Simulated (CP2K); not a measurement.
# GFN1-xTB run of SnNH4Cl (SMILES [NH2][SnH2][Cl])

What is the energy change on altering one bond length of SnNH4Cl at GFN1-xTB? 

The results are computed with CP2K 2026.2.

4 further runs of the same task are left out: 4 set aside as unsound or not needed.

**1. The molecule**

The species is SnNH4Cl (7 atoms), meant as a singlet with charge 0. As SMILES, `[NH2][SnH2][Cl]`. The shape is that of a PBE0-D4/def2-TZVP optimisation. This is one conformer, not always the lowest.

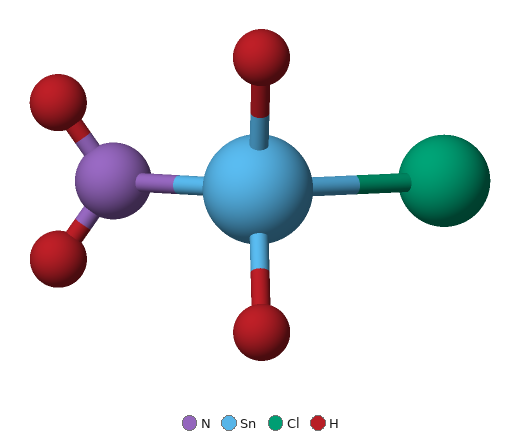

Viewed from a chosen angle; nitrogen purple, tin blue, chlorine teal, hydrogen red.

**2. A single-point energy at GFN1-xTB**

The input, molecule.xyz:

```xyz
7

N     -0.972800    -0.020100    -0.835200
Sn     0.562300     0.041400     0.449100
Cl     0.846400    -2.133500     1.251000
H     -1.803500     0.485500    -0.566500
H     -0.756400     0.165200    -1.803000
H      0.172800     0.976800     1.814600
H      2.012400     0.416800    -0.355700
```

The input, qs.inp:

```
&GLOBAL
    PROJECT_NAME qs
    RUN_TYPE ENERGY
    PRINT_LEVEL MEDIUM
&END

&FORCE_EVAL
    METHOD QS
    &DFT
        CHARGE 0
        MULTIPLICITY 1
        &QS
            METHOD XTB
            EPS_DEFAULT 1.0E-10
            &XTB
                GFN_TYPE 1
                CHECK_ATOMIC_CHARGES F
            &END
        &END
        &POISSON
            PERIODIC NONE
            POISSON_SOLVER ANALYTIC
        &END
        ! self-consistent field
        &SCF
            SCF_GUESS ATOMIC
            EPS_SCF 1.0E-06
            MAX_SCF 150
            ADDED_MOS 2
            &DIAGONALIZATION
                ALGORITHM STANDARD
            &END
            &MIXING
                METHOD BROYDEN_MIXING
                ALPHA 0.4
                NBUFFER 8
            &END
        &END
        ! extra output
        &PRINT
            &MOMENTS
                PERIODIC F
                REFERENCE COM
                MAX_MOMENT 1
            &END
            &MO ON
                ENERGIES T
                OCCUPATION_NUMBERS T
                NDIGITS 6
                &EACH
                    QS_SCF 0
                &END
                ADD_LAST NUMERIC
            &END
            &HIRSHFELD OFF
            &END
        &END
    &END
    ! structure
    &SUBSYS
        &CELL
            ABC [angstrom] 19.8 19.1 19.6
            PERIODIC NONE
        &END
        &TOPOLOGY
            COORD_FILE_NAME molecule.xyz
            COORD_FILE_FORMAT XYZ
            &CENTER_COORDINATES
            &END
        &END
    &END
&END
```

Run with:

```sh
$ OMP_NUM_THREADS=1 cp2k.psmp -i qs.inp -o qs.out
```

What it wrote:

```text
CP2K| version string:                                       CP2K version 2026.2
[...]
 GLOBAL| Method name                                                        CP2K
[...]
 GLOBAL| Run type                                                         ENERGY
[...]
                             - Atoms:                                          7
[...]
                             - Spherical basis functions:                     30
[...]
 Number of electrons:                                                         20
[...]
     1 NoMix/Diag. 0.40E+00    0.0     0.55131731       -12.0525193822 -1.21E+01
[...]
    21 Broy./Diag. 0.40E+00    0.0     0.00000061       -12.1122644364 -4.09E-07
  *** SCF run converged in    21 steps ***
[...]
 TB_DIPOLE| Moment [Debye]          0.14074823       3.00384623      -0.65660695
 TB_DIPOLE| Derivative [a.u.]       0.00000000       0.00000000       0.00000000
[...]
 ENERGY| Total FORCE_EVAL ( QS ) energy [hartree]            -12.112264436379128
[...]
```

Wall time 0.34 s (1 thread of Arm Neoverse V1, shared host).

**3. The distorted shape, same level**

The input, molecule.xyz:

```xyz
7

N     -1.262820    -0.095180    -0.674240
Sn     0.272280    -0.033680     0.610060
Cl     0.556380    -2.208580     1.411960
H     -2.093520     0.410420    -0.405540
H     -1.046420     0.090120    -1.642040
H     -0.117220     0.901720     1.975560
H      2.012400     0.416800    -0.355700
```

The input, calc.inp:

```
&FORCE_EVAL
  METHOD QUICKSTEP
  &DFT
    # Quickstep
    &QS
      METHOD XTB
      EPS_DEFAULT 1.0E-10
      &XTB
        GFN_TYPE 1
        CHECK_ATOMIC_CHARGES F
      &END XTB
    &END QS
    &POISSON
      PERIODIC NONE
      POISSON_SOLVER ANALYTIC
    &END POISSON
    # SCF settings
    &SCF
      SCF_GUESS ATOMIC
      EPS_SCF 1.0E-06
      MAX_SCF 150
      ADDED_MOS 2
      &DIAGONALIZATION
        ALGORITHM STANDARD
      &END DIAGONALIZATION
      &MIXING
        METHOD BROYDEN_MIXING
        ALPHA 0.4
        NBUFFER 8
      &END MIXING
    &END SCF
    &PRINT
      &MOMENTS
        PERIODIC F
        REFERENCE COM
        MAX_MOMENT 1
      &END MOMENTS
      &MO ON
        ENERGIES T
        OCCUPATION_NUMBERS T
        NDIGITS 6
        &EACH
          QS_SCF 0
        &END EACH
        ADD_LAST NUMERIC
      &END MO
      &HIRSHFELD OFF
      &END HIRSHFELD
    &END PRINT
  &END DFT
  &SUBSYS
    # box in angstrom
    &CELL
      ABC 20.1 19.1 19.6
      PERIODIC NONE
    &END CELL
    &TOPOLOGY
      COORD_FILE_NAME molecule.xyz
      COORD_FILE_FORMAT XYZ
      &CENTER_COORDINATES
      &END CENTER_COORDINATES
    &END TOPOLOGY
  &END SUBSYS
&END FORCE_EVAL

&GLOBAL
  PROJECT calc
  RUN_TYPE ENERGY
  PRINT_LEVEL MEDIUM
&END GLOBAL
```

Run with:

```sh
$ OMP_NUM_THREADS=1 cp2k.psmp -i calc.inp > calc.out 2>&1
```

What it wrote:

```text
CP2K| version string:                                       CP2K version 2026.2
[...]
 GLOBAL| Method name                                                        CP2K
[...]
 GLOBAL| Run type                                                         ENERGY
[...]
                             - Atoms:                                          7
[...]
                             - Spherical basis functions:                     30
[...]
 Number of electrons:                                                         20
[...]
     1 NoMix/Diag. 0.40E+00    0.0     0.61114716       -12.0327005231 -1.20E+01
[...]
    42 Broy./Diag. 0.40E+00    0.0     0.00000038       -12.0907011521  5.13E-07
  *** SCF run converged in    42 steps ***
[...]
 TB_DIPOLE| Moment [Debye]         -0.43749178       2.75825898      -0.38504376
 TB_DIPOLE| Derivative [a.u.]       0.00000000       0.00000000       0.00000000
[...]
 ENERGY| Total FORCE_EVAL ( QS ) energy [hartree]            -12.090701152078053
[...]
```

It took 0.36 s on 1 thread of Arm Neoverse V1, shared host.

**4. Summary of results**

At GFN1-xTB:

| quantity | value |
| --- | --- |
| first shape: total energy | -12.11226 Eh |
| first shape: dipole moment (from atomic charges alone) | 3.08 D |
| first shape: HOMO energy | -11.16 eV |
| first shape: LUMO energy | -6.38 eV |
| first shape: HOMO–LUMO gap | 4.79 eV |
| first shape: dispersion energy | -5.29 kJ/mol |
| distorted shape: total energy | -12.09070 Eh |
| distorted shape: dipole moment (from atomic charges alone) | 2.82 D |
| distorted shape: HOMO energy | -11.28 eV |
| distorted shape: LUMO energy | -7.62 eV |
| distorted shape: HOMO–LUMO gap | 3.66 eV |
| distorted shape: dispersion energy | -5.36 kJ/mol |
| energy change with the Sn2–H7 bond stretched from 1.700 to 2.041 Å | 0.587 eV |

In words: With the Sn2–H7 bond stretched from 1.700 to 2.041 Å the energy rises by 0.59 eV (13.5 kcal/mol). The first shape isn't relaxed at this level, so the change isn't measured from a minimum. The dipole (first shape) comes from point charges on the atoms alone, without atomic dipoles, so it is partial. The dipole (distorted shape) comes from point charges on the atoms alone, without atomic dipoles, so it is partial.
